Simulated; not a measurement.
The tellurium ion Te⁺; electrons: [Kr] 4d10 5s2 5p3 (high spin). Level of theory: non-relativistic Kohn-Sham, PBE, spin-polarised, spherical densities, point nucleus. Computed with the in-house radial solver.

```
Z 52
configuration [Kr] 4d10 5s2 5p3
relativity non-relativistic
functional pbe,pbe
spin polarised
nucleus point
```

Wanted: the radial probability densities P² of 4d up, 4p up, 5p up and 5s up.

4p up: outer maximum at 0.750 bohr, ⟨r⟩ = 0.834 bohr, 2 nodes, eigenvalue −120.7 eV; 4d up: outer maximum at 0.808 bohr, ⟨r⟩ = 0.966 bohr, 1 node, eigenvalue −52.6 eV; 5s up: outer maximum at 1.86 bohr, ⟨r⟩ = 2.11 bohr, 4 nodes, eigenvalue −23.0 eV; 5p up: outer maximum at 2.14 bohr, ⟨r⟩ = 2.48 bohr, 3 nodes, eigenvalue −14.5 eV.

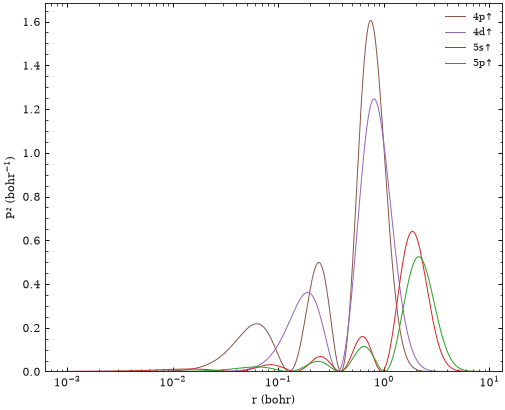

Run time: the run behind this took 0.33 s on one thread (processor not recorded).
